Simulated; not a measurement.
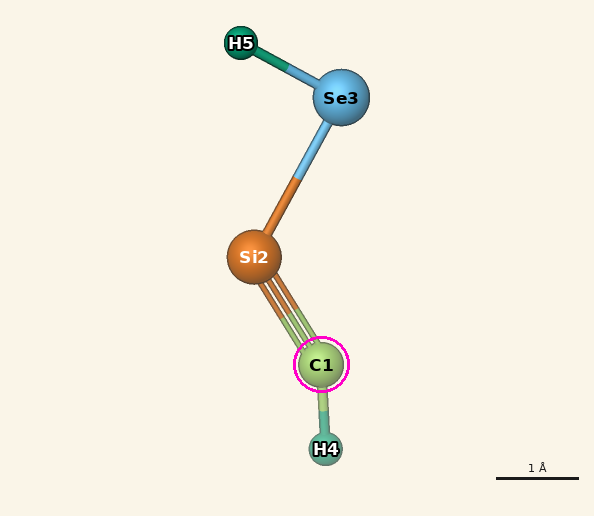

Orthographic view. Atoms fade into the background with distance from the viewer. The geometry was computed by an optimisation with PBE0-D4/def2-TZVP. No frequency run is at hand to confirm it as a minimum.

**Name the neighbours of the circled atom.**

The circled atom is C1; it is bonded to Si2, H4.

**Which atom is nearest the viewer?**

H5, 0.9 Å in front of the mean position.

**Which two atoms are farthest apart in space?**

H4 and H5, 5.34 Å.

**What is the shortest path along bonds from the circled atom to H5?**

C1–Si2–Se3–H5, 3 bonds; through space the two are 4.28 Å apart.

Timing: the PBE0-D4/def2-TZVP relaxation behind this (5 atoms in its input) took 49 s on 2 threads of Arm Neoverse V1. The host was shared with other jobs. The program was a development build.
